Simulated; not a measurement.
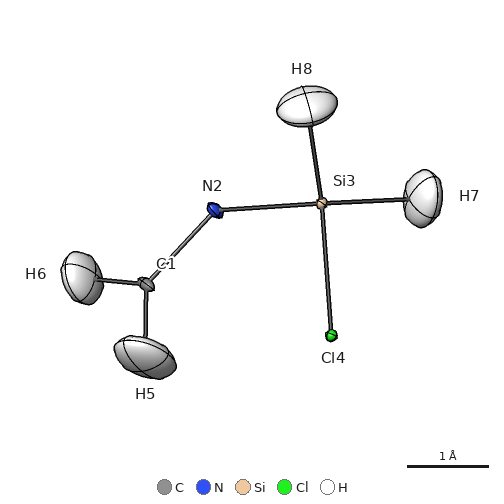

Displacement ellipsoids at the 50 % level, enlarged 1.5 times, from the internal vibrations of the free molecule (harmonic, no overall translation or rotation; no half-axis is drawn under 0.075 Å). Vibrations computed with RKS PBE0-D4/def2-TZVP. Temperature: 0 K (zero-point motion alone).

List U_eq and the three principal root-mean-square amplitudes for each kind of atom.

```json
{"atom": "C1", "U_eq (Å²)": "0.0023", "rms amplitudes (Å)": "0.028, 0.038, 0.069"}
{"atom": "N2", "U_eq (Å²)": "0.0021", "rms amplitudes (Å)": "0.027, 0.046, 0.059"}
{"atom": "Si3", "U_eq (Å²)": "0.00068", "rms amplitudes (Å)": "0.020, 0.023, 0.033"}
{"atom": "Cl4", "U_eq (Å²)": "0.00059", "rms amplitudes (Å)": "0.009, 0.019, 0.036"}
{"atom": "H5", "U_eq (Å²)": "0.0227", "rms amplitudes (Å)": "0.083, 0.155, 0.192"}
{"atom": "H6", "U_eq (Å²)": "0.0172", "rms amplitudes (Å)": "0.087, 0.144, 0.152"}
{"atom": "H7, H8", "U_eq (Å²)": "0.0185", "rms amplitudes (Å)": "0.088, 0.144, 0.164"}
```

Timing: the PBE0-D4/def2-TZVP vibrational analysis behind this (8 atoms in its input) needed 2 min of wall time on 2 threads of Arm Neoverse V1. Launch command: `dft run in.yaml --threads 2 --pin off --events-out ev --progress --plain --max-ram 4352MiB`. The host was shared with other jobs. The program was a development build.
